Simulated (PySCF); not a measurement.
# SnH4: NMR shieldings, spin-spin couplings, relativistic core levels

Wanted: NMR shieldings, spin-spin couplings, relativistic core levels for SnH4 (`[SnH4]`).

Programs: PySCF 2.14.0, with routines of our own; each step states its level. All values are computed. Atoms count from 0.

### Step 1. The starting structure

5 atoms, charge 0, multiplicity 1; geometry from: GFN2-xTB.

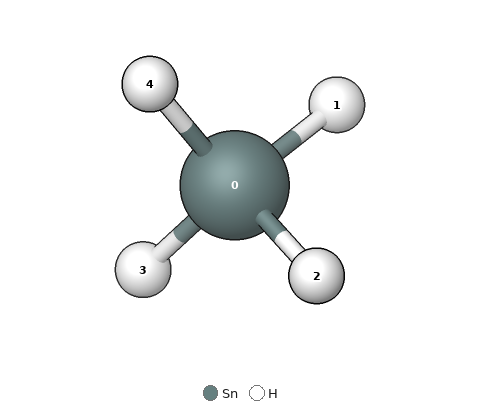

The starting geometry (tin teal, hydrogen white); sticks join atoms by distance alone.

### Step 2. Geometry optimisation at PBE0-D3(BJ)/def2-SVP

The job: settings as JSON, then the geometry in Å.

```
{"job": {"xc": "PBE0", "basis": "def2-SVP", "d3": "d3bj", "grid": 1, "maxiter": 30, "shake": 0.01, "kind": "geom"}, "charge": 0, "multiplicity": 1}
Sn     0.022320    -0.025110     0.000850
H     -1.078880     1.123380    -0.514400
H      0.232170    -1.095340    -1.206130
H     -0.558580    -0.759260     1.316370
H      1.416540     0.722350     0.365420
```

Started as:

```bash
OMP_NUM_THREADS=1 python heavy_run.py task.json out
```

This one command runs all jobs of the session in turn.

Output:

```text
step   0  E = -216.64811304  max force = 0.025595
step   1  E = -216.65360463  max force = 0.010324
step   2  E = -216.65552956  max force = 0.001222
step   3  E = -216.65554781  max force = 0.000390
step   4  E = -216.65554855  max force = 0.000071
optimisation converged
```

Wall time 3.3 s (1 thread of Arm Neoverse V2, shared host); peak memory 0.32 GiB.

The steps of the relaxation:

```csv
step,energy from step 0 (eV),largest force component (eV/Å)
0,0.0000,1.3161
1,-0.1494,0.5309
2,-0.2018,0.0628
3,-0.2023,0.0201
4,-0.2023,0.0037
```

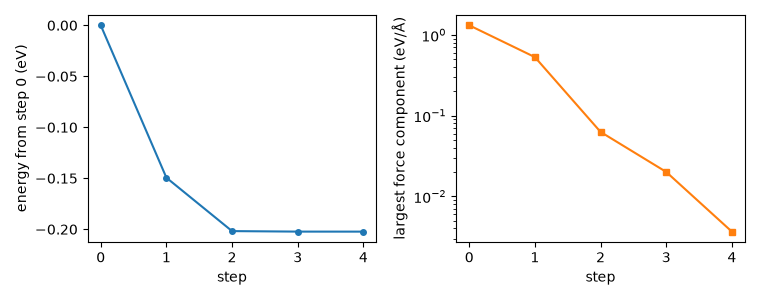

Energy and force, step by step.

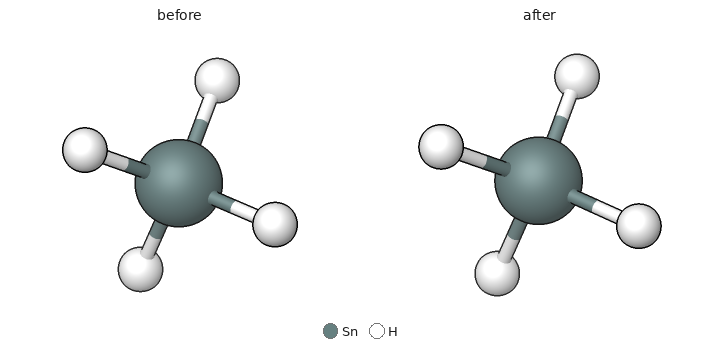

The geometry before (left) and after (right).

Close pairs (by a distance rule), those that changed most:

| bond | before (Å) | after (Å) | change (Å) |
| --- | --- | --- | --- |
| Sn0–H3 | 1.615 | 1.711 | +0.096 |
| Sn0–H4 | 1.623 | 1.711 | +0.088 |
| Sn0–H2 | 1.627 | 1.711 | +0.084 |
| Sn0–H1 | 1.672 | 1.711 | +0.039 |

The next job starts from the end point, and lists it.

```csv
at the end point,value
point group (found at 0.08 Å tolerance),Td
"rotational constants (GHz, main isotopes)","64.267, 64.233, 64.192"
dipole moment (D),0.00
```

### Step 3. NMR shieldings: PBE0/pcJ-2 Sn:dyall-v3z (triple-zeta basis), spin–orbit

The job: settings as JSON, then the geometry in Å.

```
{"job": {"kind": "hnmr", "xc": "PBE0", "basis": {"default": "pcJ-2", "Sn": "dyall-v3z"}, "rel": "so"}, "charge": 0, "multiplicity": 1}
Sn     0.120676     0.006523    -0.017519
H     -1.016088     1.180922    -0.523631
H      0.353163    -1.136374    -1.269487
H     -0.465227    -0.787988     1.380029
H      1.608014     0.771938     0.342559
```

With the program's defaults for keys left out, this is: PBE0/pcJ-2 Sn:dyall-v3z GIAO NMR shielding, X2C with spin-orbit coupling, screened-nuclear two-electron part, Gaussian nuclei, gas phase.

Output:

```text
spin-free SCF
coarse grid: 17920 points
cycle   1  E = -6178.6236824722  dE = -4.499e-01  |g| = 1.832e-01  |ddm| = 1.901e+00
cycle   2  E = -6178.6249963121  dE = -1.314e-03  |g| = 5.731e-02  |ddm| = 1.059e-01
cycle   3  E = -6178.6250805671  dE = -8.426e-05  |g| = 4.704e-02  |ddm| = 3.565e-02
cycle   4  E = -6178.6252032663  dE = -1.227e-04  |g| = 6.897e-04  |ddm| = 1.474e-02
cycle   5  E = -6178.6252034202  dE = -1.539e-07  |g| = 7.626e-05  |ddm| = 1.153e-03
final grid: 35536 points
cycle   6  E = -6178.6253610644  dE = -5.006e-05  |g| = 2.908e-02  |ddm| = 7.912e-04
cycle   7  E = -6178.6253610650  dE = -5.693e-10  |g| = 1.600e-04  |ddm| = 6.876e-05
cycle   8  E = -6178.6253610650  dE =  6.366e-12  |g| = 3.278e-05  |ddm| = 3.542e-05
converged SCF energy = -6178.6253610650
two-component SCF
cycle   1  E = -6177.9771610426  dE = -6.178e+03  |FDS-SDF| = 1.008e+02
cycle   2  E = -6179.4638012714  dE = -1.487e+00  |FDS-SDF| = 3.262e-01
cycle   3  E = -6179.4642648263  dE = -4.636e-04  |FDS-SDF| = 1.098e-02
cycle   4  E = -6179.4642691823  dE = -4.356e-06  |FDS-SDF| = 6.424e-03
cycle   5  E = -6179.4642706615  dE = -1.479e-06  |FDS-SDF| = 1.334e-03
cycle   6  E = -6179.4642708072  dE = -1.457e-07  |FDS-SDF| = 2.546e-04
cycle   7  E = -6179.4642708166  dE = -9.353e-09  |FDS-SDF| = 2.605e-05
converged, E = -6179.4642708166

Field gradients (au) and densities at the nuclei (bohr^-3)
atom        Vxx        Vyy        Vzz        centre      nuclear mean
  0 Sn     0.0001     0.0023    -0.0024     190836.108     184055.505
  1 H     -0.0527    -0.0528     0.1055          0.398          0.398
  2 H     -0.0527    -0.0527     0.1055          0.398          0.398
  3 H     -0.0527    -0.0528     0.1055          0.398          0.398
  4 H     -0.0527    -0.0527     0.1055          0.398          0.398
without picture change
  0 Sn                          -0.0028                    402487.995

Core orbital energies (eV)
atom   shell        mean    spread
  0 Sn 1s       -29054.382   0.000
  0 Sn 2s        -4409.495   0.000
  0 Sn 3s         -861.019   0.000
  0 Sn 4s         -140.342   0.000
  0 Sn 5s          -14.550   0.000
  0 Sn 2p1/2     -4115.629   0.000
  0 Sn 2p3/2     -3885.366   0.000
  0 Sn 3p1/2      -741.455   0.000
  0 Sn 3p3/2      -698.933   0.000
  0 Sn 4p1/2      -100.065   0.000
  0 Sn 4p3/2       -92.391   0.000
  0 Sn 3d3/2      -488.221   0.000
  0 Sn 3d5/2      -479.578   0.000
  0 Sn 4d3/2       -29.023   0.000
  0 Sn 4d5/2       -27.953   0.086

Shielding tensors (ppm)
atom      isotropic    diamagn.    paramagn.     s11        s22        s33       span
  0 Sn     3924.02     4721.91     -797.88    3923.32    3924.25    3924.50       1.19
  1 H        27.43       27.48       -0.05      20.51      20.51      41.28      20.78
  2 H        27.43       27.45       -0.02      20.51      20.51      41.28      20.77
  3 H        27.43       27.48       -0.05      20.50      20.51      41.28      20.77
  4 H        27.43       27.43        0.01      20.51      20.51      41.28      20.77
```

It took 62 s on 1 thread of Arm Neoverse V2, shared host; peak memory 1.2 GiB.

In short:

```csv
quantity,value
energy from spin-orbit coupling,-0.8389 Eh
```

### Step 4. Spin-spin couplings: PBE0/pcJ-2 Sn:dyall-v3z (triple-zeta basis), spin–orbit

The job: settings as JSON, then the geometry in Å.

```
{"job": {"kind": "hj", "xc": "PBE0", "basis": {"default": "pcJ-2", "Sn": "dyall-v3z"}, "rel": "so", "atoms": [0]}, "charge": 0, "multiplicity": 1}
Sn     0.120676     0.006523    -0.017519
H     -1.016088     1.180922    -0.523631
H      0.353163    -1.136374    -1.269487
H     -0.465227    -0.787988     1.380029
H      1.608014     0.771938     0.342559
```

Level: PBE0/pcJ-2 Sn:dyall-v3z indirect spin-spin coupling, X2C with spin-orbit coupling, screened-nuclear two-electron part, Gaussian nuclei, gas phase.

Output:

```text
spin-free SCF
coarse grid: 17920 points
cycle   1  E = -6178.6236824722  dE = -4.499e-01  |g| = 1.832e-01  |ddm| = 1.901e+00
cycle   2  E = -6178.6249963121  dE = -1.314e-03  |g| = 5.731e-02  |ddm| = 1.059e-01
cycle   3  E = -6178.6250805671  dE = -8.426e-05  |g| = 4.704e-02  |ddm| = 3.565e-02
cycle   4  E = -6178.6252032663  dE = -1.227e-04  |g| = 6.897e-04  |ddm| = 1.474e-02
cycle   5  E = -6178.6252034202  dE = -1.539e-07  |g| = 7.626e-05  |ddm| = 1.153e-03
final grid: 35536 points
cycle   6  E = -6178.6253610644  dE = -5.006e-05  |g| = 2.908e-02  |ddm| = 7.912e-04
cycle   7  E = -6178.6253610650  dE = -5.693e-10  |g| = 1.600e-04  |ddm| = 6.876e-05
cycle   8  E = -6178.6253610650  dE =  6.366e-12  |g| = 3.278e-05  |ddm| = 3.542e-05
converged SCF energy = -6178.6253610650
two-component SCF
cycle   1  E = -6177.9771610426  dE = -6.178e+03  |FDS-SDF| = 1.008e+02
cycle   2  E = -6179.4638012714  dE = -1.487e+00  |FDS-SDF| = 3.262e-01
cycle   3  E = -6179.4642648263  dE = -4.636e-04  |FDS-SDF| = 1.098e-02
cycle   4  E = -6179.4642691823  dE = -4.356e-06  |FDS-SDF| = 6.424e-03
cycle   5  E = -6179.4642706615  dE = -1.479e-06  |FDS-SDF| = 1.334e-03
cycle   6  E = -6179.4642708072  dE = -1.457e-07  |FDS-SDF| = 2.546e-04
cycle   7  E = -6179.4642708166  dE = -9.353e-09  |FDS-SDF| = 2.605e-05
converged, E = -6179.4642708166

Indirect spin-spin couplings
  i        j     bonds      J/Hz   K/1e19 T2/J   anisotropy/Hz
  0 119Sn   1   1H    1    -1860.68      413.09      -542.4
  0 119Sn   2   1H    1    -1864.40      413.91      -541.9
  0 119Sn   3   1H    1    -1863.58      413.73      -542.0
  0 119Sn   4   1H    1    -1864.32      413.89      -542.0
```

Run time: 50 s. Hardware: 1 thread of Arm Neoverse V2, shared host; peak memory 0.88 GiB.

In short:

| quantity | value |
| --- | --- |
| energy from spin-orbit coupling | -0.8389 Eh |

### Step 5. Relativistic core levels: PBE0/pcJ-2 Sn:dyall-v3z (triple-zeta basis), spin–orbit

The job: settings as JSON, then the geometry in Å.

```
{"job": {"kind": "hxps", "xc": "PBE0", "basis": {"default": "pcJ-2", "Sn": "dyall-v3z"}, "rel": "so", "holes": [[0, "3d"], [0, "4d"]]}, "charge": 0, "multiplicity": 1}
Sn     0.120676     0.006523    -0.017519
H     -1.016088     1.180922    -0.523631
H      0.353163    -1.136374    -1.269487
H     -0.465227    -0.787988     1.380029
H      1.608014     0.771938     0.342559
```

With the program's defaults for keys left out, this is: PBE0/pcJ-2 Sn:dyall-v3z core ionisation, delta-SCF with one localised hole, X2C with spin-orbit coupling, screened-nuclear two-electron part, Gaussian nuclei, gas phase.

Output:

```text
spin-free SCF
coarse grid: 17920 points
cycle   1  E = -6178.6236824722  dE = -4.499e-01  |g| = 1.832e-01  |ddm| = 1.901e+00
cycle   2  E = -6178.6249963121  dE = -1.314e-03  |g| = 5.731e-02  |ddm| = 1.059e-01
cycle   3  E = -6178.6250805671  dE = -8.426e-05  |g| = 4.704e-02  |ddm| = 3.565e-02
cycle   4  E = -6178.6252032663  dE = -1.227e-04  |g| = 6.897e-04  |ddm| = 1.474e-02
cycle   5  E = -6178.6252034202  dE = -1.539e-07  |g| = 7.626e-05  |ddm| = 1.153e-03
final grid: 35536 points
cycle   6  E = -6178.6253610644  dE = -5.006e-05  |g| = 2.908e-02  |ddm| = 7.912e-04
cycle   7  E = -6178.6253610650  dE = -5.693e-10  |g| = 1.600e-04  |ddm| = 6.876e-05
cycle   8  E = -6178.6253610650  dE =  6.366e-12  |g| = 3.278e-05  |ddm| = 3.542e-05
converged SCF energy = -6178.6253610650
two-component SCF
cycle   1  E = -6177.9771610426  dE = -6.178e+03  |FDS-SDF| = 1.008e+02
cycle   2  E = -6179.4638012714  dE = -1.487e+00  |FDS-SDF| = 3.262e-01
cycle   3  E = -6179.4642648263  dE = -4.636e-04  |FDS-SDF| = 1.098e-02
cycle   4  E = -6179.4642691823  dE = -4.356e-06  |FDS-SDF| = 6.424e-03
cycle   5  E = -6179.4642706615  dE = -1.479e-06  |FDS-SDF| = 1.334e-03
cycle   6  E = -6179.4642708072  dE = -1.457e-07  |FDS-SDF| = 2.546e-04
cycle   7  E = -6179.4642708166  dE = -9.353e-09  |FDS-SDF| = 2.605e-05
converged, E = -6179.4642708166

Field gradients (au) and densities at the nuclei (bohr^-3)
atom        Vxx        Vyy        Vzz        centre      nuclear mean
  0 Sn     0.0001     0.0023    -0.0024     190836.108     184055.505
  1 H     -0.0527    -0.0528     0.1055          0.398          0.398
  2 H     -0.0527    -0.0527     0.1055          0.398          0.398
  3 H     -0.0527    -0.0528     0.1055          0.398          0.398
  4 H     -0.0527    -0.0527     0.1055          0.398          0.398
without picture change
  0 Sn                          -0.0028                    402487.995

Core orbital energies (eV)
atom   shell        mean    spread
  0 Sn 1s       -29054.382   0.000
  0 Sn 2s        -4409.495   0.000
  0 Sn 3s         -861.019   0.000
  0 Sn 4s         -140.342   0.000
  0 Sn 5s          -14.550   0.000
  0 Sn 2p1/2     -4115.629   0.000
  0 Sn 2p3/2     -3885.366   0.000
  0 Sn 3p1/2      -741.455   0.000
  0 Sn 3p3/2      -698.933   0.000
  0 Sn 4p1/2      -100.065   0.000
  0 Sn 4p3/2       -92.391   0.000
  0 Sn 3d3/2      -488.221   0.000
  0 Sn 3d5/2      -479.578   0.000
  0 Sn 4d3/2       -29.023   0.000
  0 Sn 4d5/2       -27.953   0.086

hole in 3d5/2 of atom 0
cycle   1  E = -6160.7779726985  dE = -6.161e+03  |FDS-SDF| = 4.387e+00
cycle   2  E = -6160.9094366089  dE = -1.315e-01  |FDS-SDF| = 3.581e+00
cycle   3  E = -6161.4380816524  dE = -5.286e-01  |FDS-SDF| = 1.409e-01
cycle   4  E = -6161.4397297624  dE = -1.648e-03  |FDS-SDF| = 4.957e-02
cycle   5  E = -6161.4399559862  dE = -2.262e-04  |FDS-SDF| = 1.439e-03
cycle   6  E = -6161.4399563371  dE = -3.509e-07  |FDS-SDF| = 2.616e-04
cycle   7  E = -6161.4399563533  dE = -1.623e-08  |FDS-SDF| = 4.343e-05
converged, E = -6161.4399563533
hole in 4d5/2 of atom 0
cycle   1  E = -6178.1362406914  dE = -6.178e+03  |FDS-SDF| = 1.035e+00
cycle   2  E = -6178.1931547015  dE = -5.691e-02  |FDS-SDF| = 1.154e+00
cycle   3  E = -6178.2949408227  dE = -1.018e-01  |FDS-SDF| = 9.593e-02
cycle   4  E = -6178.2965600456  dE = -1.619e-03  |FDS-SDF| = 6.156e-03
cycle   5  E = -6178.2965674574  dE = -7.412e-06  |FDS-SDF| = 9.382e-04
cycle   6  E = -6178.2965682045  dE = -7.471e-07  |FDS-SDF| = 4.570e-04
cycle   7  E = -6178.2965684654  dE = -2.608e-07  |FDS-SDF| = 2.112e-04
cycle   8  E = -6178.2965684978  dE = -3.238e-08  |FDS-SDF| = 4.822e-05
converged, E = -6178.2965684978

Core binding energies (eV)
atom   line    delta-SCF   -orbital   splitting
  0 Sn 3d5/2     490.467     479.58     8.643
  0 Sn 4d5/2       31.78      27.95     1.071
```

Wall time 48 s (1 thread of Arm Neoverse V2, shared host); peak memory 0.99 GiB.

From this job:

```csv
quantity,value
energy from spin-orbit coupling,-0.8389 Eh
```

### Step 6. What came out

| quantity | value |
| --- | --- |
| point group | Td |
| rotational constants (main isotopes) | 64.27, 64.23, 64.19 GHz |
| energy from spin-orbit coupling (step 3, PBE0/pcJ-2 Sn:dyall-v3z (triple-zeta basis), spin–orbit) | -0.8389 Eh |
| shieldings (step 3, PBE0/pcJ-2 Sn:dyall-v3z (triple-zeta basis), spin–orbit) | Sn0 3924.0, H1 27.4, H2 27.4, H3 27.4, H4 27.4 ppm |
| energy from spin-orbit coupling (step 4, PBE0/pcJ-2 Sn:dyall-v3z (triple-zeta basis), spin–orbit) | -0.8389 Eh |
| largest reduced coupling (step 4, PBE0/pcJ-2 Sn:dyall-v3z (triple-zeta basis), spin–orbit) | Sn0–H2: J = -1864.4 Hz, K = 414·10¹⁹ T²/J |
| Sn0 3d5/2 binding energy (step 5, PBE0/pcJ-2 Sn:dyall-v3z (triple-zeta basis), spin–orbit) | 490.5 eV, 3d3/2 499.1 eV |
| Sn0 4d5/2 binding energy (step 5, PBE0/pcJ-2 Sn:dyall-v3z (triple-zeta basis), spin–orbit) | 31.8 eV, 4d3/2 32.9 eV |
| energy from spin-orbit coupling (step 5, PBE0/pcJ-2 Sn:dyall-v3z (triple-zeta basis), spin–orbit) | -0.8389 Eh |

In words: The optimisation took 4 steps and gained 0.202 eV; among the close pairs (by a distance rule), Sn0–H3 changed most, from 1.615 to 1.711 Å.
